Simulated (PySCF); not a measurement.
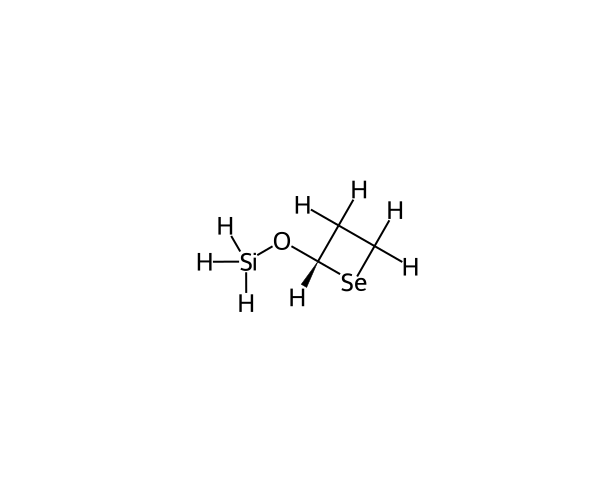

The geometry was computed by an optimisation with GFN2-xTB. No frequency run is at hand to confirm it as a minimum. Level of theory: B3LYP/def2-SVPD, gas phase (PySCF 2.14.0). Excitations: vertical, linear response.

What does the calculation give?

The species is C₃H₈OSeSi (`[SiH3]O[C@@H]1CC[Se]1`).
- dipole moment: 1.45 D
- HOMO energy (Kohn–Sham orbital): −5.94 eV
- LUMO energy (Kohn–Sham orbital): −1.04 eV
- HOMO–LUMO gap: 4.90 eV
- mean static polarisability: 93.7 bohr³
- lowest vertical singlet excitation: 3.67 eV
- its oscillator strength: 0.000
- brightest of the 8 lowest singlets: 5.51 eV
- its oscillator strength: 0.07

The geometry is semi-empirical. Around Se, Si such bond lengths and angles can be off by a tenth of an ångström or more and by several degrees, and values that hang on the shape move with them.

The TDDFT B3LYP/def2-SVPD run behind this (14 atoms in its input) took 54 s (wall time) on one thread of Arm Neoverse V1, with a peak memory of 0.81 GiB. The host was shared with other jobs, which can slow a run.
